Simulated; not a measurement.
**ClH (hydrogen chloride): RPA@PBE0/def2-TZVPPD**

What is the vertical ionisation energy of ClH (hydrogen chloride) at RPA@PBE0/def2-TZVPPD? 

Program for the calculation: unnamed code.

## Step 1: Starting point

The species is ClH (2 atoms), typed as a singlet with charge 0. SMILES: `Cl`. The coordinates come from a PBE0-D4/def2-TZVP relaxation.

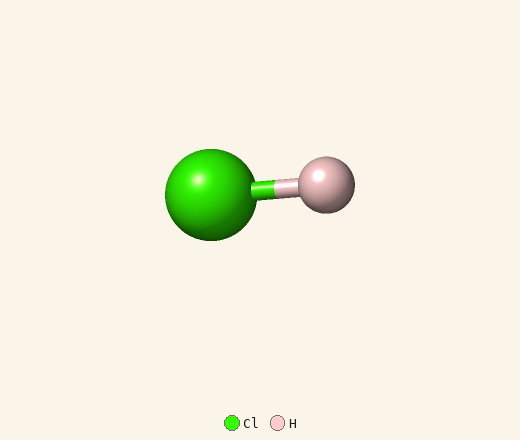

Viewed from a chosen angle; chlorine green, hydrogen pink.

## Step 2: A single-point energy at RPA@PBE0/def2-TZVPPD

Contents of run.yaml:

```yaml
crystal:
  periodic: [false, false, false]
  atoms:
    - {symbol: Cl, position_ang: [0.546000, -0.178500, 0.280800]}
    - {symbol: H, position_ang: [-0.546000, 0.178500, -0.280800]}
basis:
  gaussian: {orbitals: def2-TZVPPD.json}
accuracy: high
correlation: {method: rpa, frozen_orbitals: {Cl: 5, H: 0}}
hamiltonian: {xc: pbe0}
```

The basis set def2-TZVPPD is read from a file made from the Basis Set Exchange's data (not shown).

Started as:

```console
$ dft run run.yaml --threads 1 --pin off --max-ram 3480MiB --events-out events.jsonl --progress --plain --runs-dir runs
```

Log:

```text
Warning: RAYON_NUM_THREADS=1 ignored (pool sized by the plan → 1); use --threads N
Functional definition: PBE0
  name "PBE0"
  parameter a = 0.25
  parameter kappa = 0.804
  parameter beta = 0.06672455060314922
  exchange = (1 - a)*pbe_x(kappa = kappa, mu = beta*pi^2/3) + a*exact_x
  correlation = pbe_c(beta = beta)
849 factors; integrals over basis functions are off by at most 3.7e-9 eV
mean field evaluation 1: about -12535.1574 eV, gradient 9.5e0 eV
mean field evaluation 2: about -12535.1574 eV, gradient 9.5e0 eV
mean field evaluation 4: about -12535.3787 eV, gradient 7.2e-1 eV
mean field evaluation 8: about -12535.3797 eV, gradient 2.2e-3 eV
mean field evaluation 16: about -12535.3797 eV, gradient 4.1e-8 eV
mean field -12535.37970018 eV, -460.6667071960 hartree, gradient 4.1e-8 eV, S^2 0.000000; 0 other end points of the search recorded, 0 dependent functions left out
5 core orbitals not correlated: weight in the atoms' cores, before any rotation towards them, 1.000 or more for the frozen orbitals, at most 0.000 for the correlated occupied ones
reference -12519.80715769 eV, -460.0944268151 hartree; 4, 4 occupied and 59, 59 virtual orbitals, 849 factors
Total energy: -12528.39360531 eV, -460.4099729450 hartree
```

It took 1.6 s on 1 thread of Arm Neoverse V2, shared host; peak memory 0.15 GiB.

## Step 3: The doublet cation, same level

Contents of molecule.yaml:

```yaml
crystal:
  periodic: [false, false, false]
  atoms:
    - {symbol: Cl, position_ang: [0.546000, -0.178500, 0.280800]}
    - {symbol: H, position_ang: [-0.546000, 0.178500, -0.280800]}
basis:
  gaussian: {orbitals: def2-TZVPPD.json}
total_charge: 1
magnetization: {spin_polarized: true, initial_magnetization: 1}
hamiltonian: {xc: pbe0}
correlation: {method: rpa, frozen_orbitals: {Cl: 5, H: 0}}
accuracy: high
```

The basis set def2-TZVPPD is read from a file made from the Basis Set Exchange's data (not shown).

Started as:

```console
$ dft run molecule.yaml --threads 1 --pin off --max-ram 3480MiB --events-out events.jsonl --progress --plain --runs-dir runs
```

Log, cut to the lines that bear on the results:

```text
Warning: RAYON_NUM_THREADS=1 ignored (pool sized by the plan → 1); use --threads N
[... 2 set-up lines as earlier in the session ...]
[...]
849 factors; integrals over basis functions are off by at most 3.7e-9 eV
[...]
mean field -12522.67480743 eV, -460.1998109992 hartree, gradient 5.7e-8 eV, S^2 0.754755; 0 other end points of the search recorded, 0 dependent functions left out
5 core orbitals not correlated: weight in the atoms' cores, before any rotation towards them, 1.000 or more for the frozen orbitals, at most 0.000 for the correlated occupied ones
reference -12508.26529385 eV, -459.6702711423 hartree; 4, 3 occupied and 59, 60 virtual orbitals, 849 factors
Total energy: -12515.69367196 eV, -459.9432590027 hartree
```

Wall time 2.4 s (1 thread of Arm Neoverse V2, shared host); peak memory 0.18 GiB.

## Step 4: Results

At RPA@PBE0/def2-TZVPPD, 5 core orbitals frozen:

| quantity | value |
| --- | --- |
| singlet ClH: total energy | -460.40997 Eh |
| singlet ClH: RPA correlation energy (valence) | -315.5 mEh |
| doublet cation: total energy | -459.94326 Eh |
| doublet cation: RPA correlation energy (valence) | -273.0 mEh |
| doublet cation: ⟨S²⟩ | 0.755 |
| vertical ionisation energy (to the doublet cation) | 12.700 eV |

Removing an electron at fixed nuclei costs 12.70 eV (293 kcal/mol).
